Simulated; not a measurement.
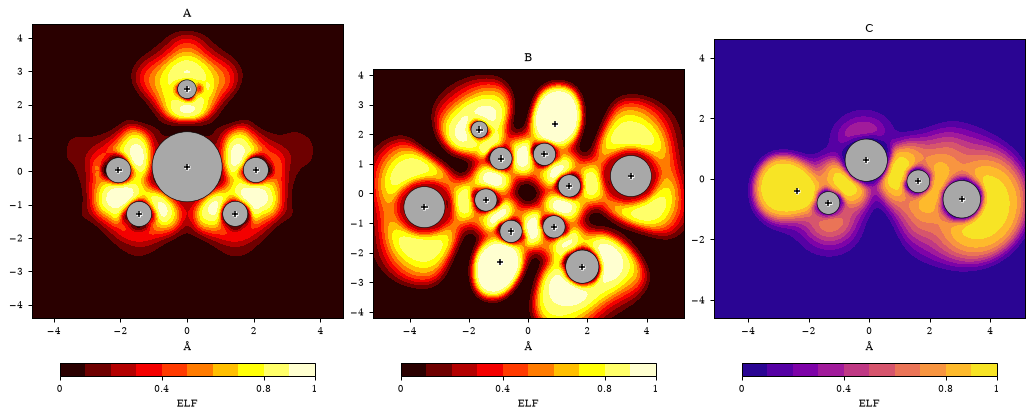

The ELF of 3 systems, each on a plane through atoms (crosses mark nuclei in the plane; grey discs cover the cores).

All numbers below come from isolated molecule in a Gaussian basis; Kohn-Sham density functional theory, functional PBE0.

System 1: C₄H₆F₈O₃Ru (SMILES [OH2]->[Ru]12(<-[OH2])(<-[OH2])(<-[C](F)(F)=[C]->1(F)F)<-[C](F)(F)=[C]->2(F)F), the plane of atoms C1, Ru16 and C3. Geometry: PBE-D3(BJ)/def2-SVP; core potentials replace the inner electrons of Ru.

```xyz
22

C     1.4785   -0.3792    1.1489
C     2.0391    0.3428    0.0166
C    -1.3905   -0.6626    1.1272
C    -2.0655   -0.0564   -0.0107
F     1.7965   -1.7381    1.2094
F     1.5337    0.1230    2.4021
F     2.9285   -0.3102   -0.8097
F     2.5238    1.6212    0.2536
F    -1.5581   -0.1875    2.3812
F    -1.4419   -2.0580    1.1797
F    -2.7877    1.1065    0.2263
F    -2.8071   -0.8608   -0.8481
O     0.1921   -1.8622   -1.0047
O    -0.2083    2.0572    0.7243
O    -0.0825    1.0353   -2.2630
Ru   -0.0087    0.1072   -0.1272
H    -0.5322   -2.3479   -0.5442
H     0.9959   -2.1955   -0.5411
H    -1.0557    2.4448    0.4213
H     0.5250    2.6216    0.4036
H    -0.8055    0.5247   -2.6780
H     0.7308    0.6740   -2.6675
```

System 2: C₆H₂I₂OS (SMILES O=C1C=C(I)C(=S)C=C1I), the molecular plane. Geometry: r2SCAN-D4/def2-SVP; core potentials replace the inner electrons of I.

```tsv
atom	x (Å)	y (Å)	z (Å)
C	-1.6207	0.9573	-2.8933
C	-2.0511	1.5428	-1.6067
C	-1.6603	1.0454	-0.4073
C	-0.7681	-0.1275	-0.3190
C	-0.3358	-0.7163	-1.5827
C	-0.7215	-0.2262	-2.7889
I	-2.3435	1.9688	1.3587
I	-0.0920	-1.0823	-4.5875
O	-1.9904	1.4291	-3.9551
S	-0.2478	-0.7897	1.0997
H	-2.7102	2.4097	-1.6950
H	0.3234	-1.5837	-1.5042
```

System 3: C₃H₇PSi (SMILES C[SiH](C)C#P), the plane of atoms Si5, C1 and H6. Geometry: B3LYP/def2-SVP.

```xyz
12

C     0.0435    2.1240    1.0424
C     0.2344   -0.1123   -1.1267
C    -0.4570   -0.8018    1.7684
P    -0.2818   -1.8703    2.8839
Si   -0.6470    0.4773    0.4337
H    -0.0838    2.9041    0.2736
H    -0.4757    2.4556    1.9553
H     1.1178    2.0398    1.2723
H    -2.1091    0.6208    0.1573
H    -0.1759   -1.0746   -1.4712
H     1.3124   -0.2472   -0.9427
H     0.1132    0.6225   -1.9398
```

Match each panel to its system.

Panel A is system 1, C₄H₆F₈O₃Ru: the plane holds C, O and Ru. C–C (1.46 Å): the ELF peaks at about 0.95 between the atoms, as expected for a covalent bond. Panel B is system 2, C₆H₂I₂OS: the plane holds C, I, O, S and H. C–O (1.22 Å): the ELF peaks at about 0.85 between the atoms (a short, multiple covalent bond). Panel C is system 3, C₃H₇PSi: the plane holds C, P, Si and H. C–P (1.55 Å): the ELF peaks at about 0.85 between the atoms (localised, covalent bonding).

Cost: 3 timed runs behind this (inputs of 12 to 22 atoms) needed 4.2 to 14 s of wall time each, on 2 to 8 threads of various AMD EPYC and Intel Xeon processors. Launch command of the longest: `dft run input.yaml --threads 8 --pin off --max-ram 13920MiB --events-out events.jsonl --progress --plain --runs-dir runs`. The hosts were shared with other jobs. The program was a development build.
